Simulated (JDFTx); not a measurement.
Input

```
lattice \
    5.1322126956     5.1322126956    -3.5510788471 \
   -8.8884591080     8.8884591080     0.0000000000 \
    0.0157414186     0.0157414186    13.9863732744
coords-type Cartesian
ion Hf     5.1322126956    -5.1259743676     0.0157414186 1
ion In     3.3566732720    -2.1643397928     7.0089280558 1
ion In     5.1322126956     0.7996057814     0.0157414186 1
ion In     3.3566732720     3.8385699504     7.0089280558 1
ion In     3.3566732720    -8.1443173115     7.0089280558 1
ion Si     5.1322126956     6.7253636995     0.0157414186 1
ion O     -2.1725636069     0.4618443353    12.1242061038 1
ion O      8.8859101509     0.4618443353     1.8936500079 1
ion O      3.7624336866    -2.2848672983    12.1419898891 1
ion O      2.9509128574    -2.2848672983     1.8758662226 1
ion O      3.5415159712     4.2244179603     1.8771178179 1
ion O      3.1718305729     4.2244179603    12.1407382938 1

ion-species pseudo/Hf.upf
ion-species pseudo/In.upf
ion-species pseudo/Si.upf
ion-species pseudo/O.upf
elec-cutoff 42 336
elec-ex-corr gga-PBE
kpoint-folding 2 2 1
elec-smearing Fermi 0.0018374661
elec-n-bands 64
electronic-SCF nIterations 100 energyDiffThreshold 1e-09
electronic-minimize nIterations 30 energyDiffThreshold 1e-7
converge-empty-states yes
forces-output-coords Cartesian

dump-name run.$VAR
dump End Ecomponents EigStats BandEigs Kpoints Forces Stress ElecDensity Dtot KEdensity
```

Launched as:

```sh
jdftx -c 1 -i HfIn4SiO6.in -o HfIn4SiO6.out
```

Below, planes, directions and counts refer to the conventional cell (a = 5.43 Å, b = 9.41 Å, c = 7.64 Å, α = 90.00°, β = 104.07°, γ = 90.00°).

Space group C2; a generated structure, not necessarily the stable one; not relaxed (largest force 0.4 eV/Å).

All numbers below come from Kohn-Sham DFT of a periodic cell, PBE, PseudoDojo-SR-PBE-0.5-standard (JDFTx 1.7.0 (patched build)).

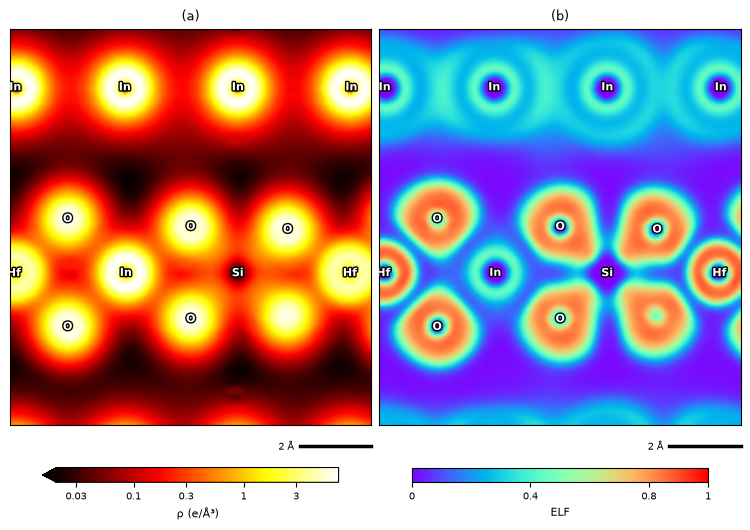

HfIn₄SiO₆. (a) valence pseudo-density; (b) electron localisation function on the (101) plane of the conventional cell.

> Describe what can be read from this map.

- The section cuts through Hf, In, Si and O sites.
- Atoms just off the plane (O, 0.3 Å away) can leave unmarked features too.
- Si–O (1.85 Å): ρ at the midpoint is about 0.79 e/Å³; the ELF peaks at about 0.85 between the atoms.
- Hf–O (2.13 Å): the density is about 0.61 e/Å³ at the midpoint; the ELF peaks at about 0.85 in the valence shell of O, 0.6 Å from its nucleus, and drops to about 0.20 between the two atoms; no localised pair shows between them.
- In–O (2.23 Å): ρ at the midpoint is about 0.45 e/Å³; the ELF is about 0.15 at the midpoint: no localised pair shows between them.
- Between the atoms the lowest density in this plane is 0.02 e/Å³.
- The features right at Hf lie inside the core regions, where the map follows smoothed inner orbitals and isn't to be read closely.

The PBE single point behind this (12 atoms in its input) took 6.6 min (wall time) on one thread of Intel Xeon Platinum 8375C (Ice Lake). The host was shared with other jobs, which can slow a run.
